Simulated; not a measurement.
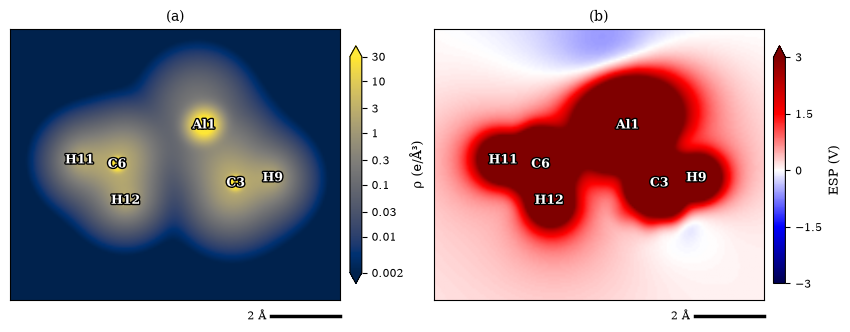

CH3AlF2···CH4. (a) electron density; (b) electrostatic potential on the plane of atoms H11, C6 and H12.

The reactant side of a reaction path; geometry: PBE0-D4/def2-TZVP.

Theory: RKS PBE0-D4/def2-TZVPP.

Input

```
crystal:
  periodic: [false, false, false]
  atoms:
    - {symbol: Al, position_ang: [-0.941682, -0.814758, 0.013242]}
    - {symbol: F, position_ang: [-0.676213, -1.907783, -1.194272]}
    - {symbol: C, position_ang: [0.120979, -0.811014, 1.622063]}
    - {symbol: F, position_ang: [-2.346547, 0.044480, -0.095739]}
    - {symbol: H, position_ang: [0.656684, 0.145694, -1.577249]}
    - {symbol: C, position_ang: [0.568636, 1.180130, -1.228293]}
    - {symbol: H, position_ang: [0.098269, 0.163340, 2.115588]}
    - {symbol: H, position_ang: [1.161326, -1.073030, 1.415890]}
    - {symbol: H, position_ang: [-0.264050, -1.545991, 2.335591]}
    - {symbol: H, position_ang: [-0.433603, 1.420419, -0.857717]}
    - {symbol: H, position_ang: [0.746231, 1.819839, -2.092274]}
    - {symbol: H, position_ang: [1.309869, 1.378573, -0.456730]}
basis:
  gaussian: {orbitals: def2-TZVPP}
hamiltonian: {xc: pbe0, dispersion: d4}
output: {orbitals: {seedname: orbitals}}
```

Launched as:

```sh
dft run in.yaml --threads 8 --pin off --events-out ev --progress --plain --max-ram 19148MiB
```

### What does the map show?

The plane passes through Al, C and H nuclei. C6···Al1 (2.79 Å): the density falls to about 0.08 e/Å³ on the way. C–Al (1.93 Å): the density is about 0.75 e/Å³ at the midpoint. C–H (1.09 Å): the density is about 2 e/Å³ at the midpoint. Outside the dense part of the complex the potential is most negative (−0.6 V) near F4, which lies off the plane.

The PBE0-D4/def2-TZVPP run behind this (12 atoms in its input) took 0.9 s on 8 threads of Intel Xeon Platinum 8559C. The host was shared, so the time is rough. The program was a development build.
